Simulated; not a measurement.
CH5AlSe2 (SMILES C[Se][AlH][SeH])

The calculation's input:

```
crystal:
  periodic: [false, false, false]
  atoms:
    - {symbol: C, position_ang: [-0.896028, -0.959811, -2.174777]}
    - {symbol: Al, position_ang: [1.563122, -0.331317, -0.176843]}
    - {symbol: Se, position_ang: [0.826280, -1.817544, -1.772107]}
    - {symbol: Se, position_ang: [3.630143, -0.730733, 0.791426]}
    - {symbol: H, position_ang: [-1.045403, -0.055053, -1.571461]}
    - {symbol: H, position_ang: [-1.696493, -1.678550, -1.960451]}
    - {symbol: H, position_ang: [3.498588, 0.470235, 1.632567]}
    - {symbol: H, position_ang: [-0.908112, -0.695591, -3.239363]}
    - {symbol: H, position_ang: [0.671097, 0.914016, 0.229010]}
basis:
  gaussian:
    orbitals: def2-TZVPD
hamiltonian:
  xc: pbe0
output:
  forces: true
  orbitals: {seedname: orbitals}
```

Launched as:

```sh
dft run input.yaml --threads 2 --pin off --max-ram 4350MiB --events-out events.jsonl --progress --plain --runs-dir runs
```

Geometry: PBE0-D3(BJ)/def2-SVP.

The calculation used isolated molecule in a Gaussian basis; Kohn-Sham density functional theory, functional PBE0.

What will maps of the electron density and electron localisation function show?

C–Se (1.97 Å): ρ at the midpoint is about 0.96 e/Å³; the ELF peaks at about 0.90 between the atoms: localised, covalent bonding.
Al–Se (2.30 Å): the density is about 0.63 e/Å³ at the midpoint; the ELF peaks at about 0.85 between the atoms; a polar covalent bond.
C–H (1.10 Å): ρ at the midpoint is about 2 e/Å³; the ELF climbs to about 1 towards the hydrogen, as it does in any bond to H; a covalent bond by its length.
Se–H (1.47 Å): ρ at the midpoint is about 1.3 e/Å³; the ELF climbs to about 1 towards the hydrogen.

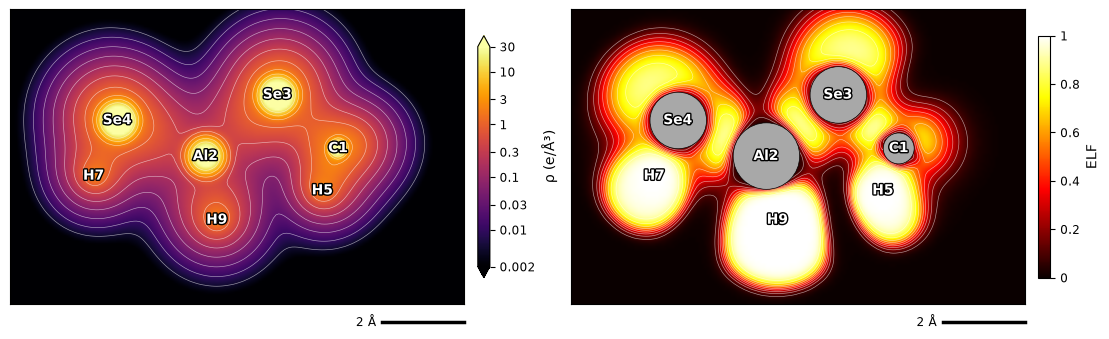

Computed electron density and electron localisation function on the plane of atoms Se3, C1 and H5, in this order. Grey discs cover the atomic cores in the ELF map. 

Cost: the run behind this (9 atoms in its input) took 10 s of wall time on 2 threads of Intel Xeon Platinum 8488C (Sapphire Rapids). The host was shared, and the program was a development build.
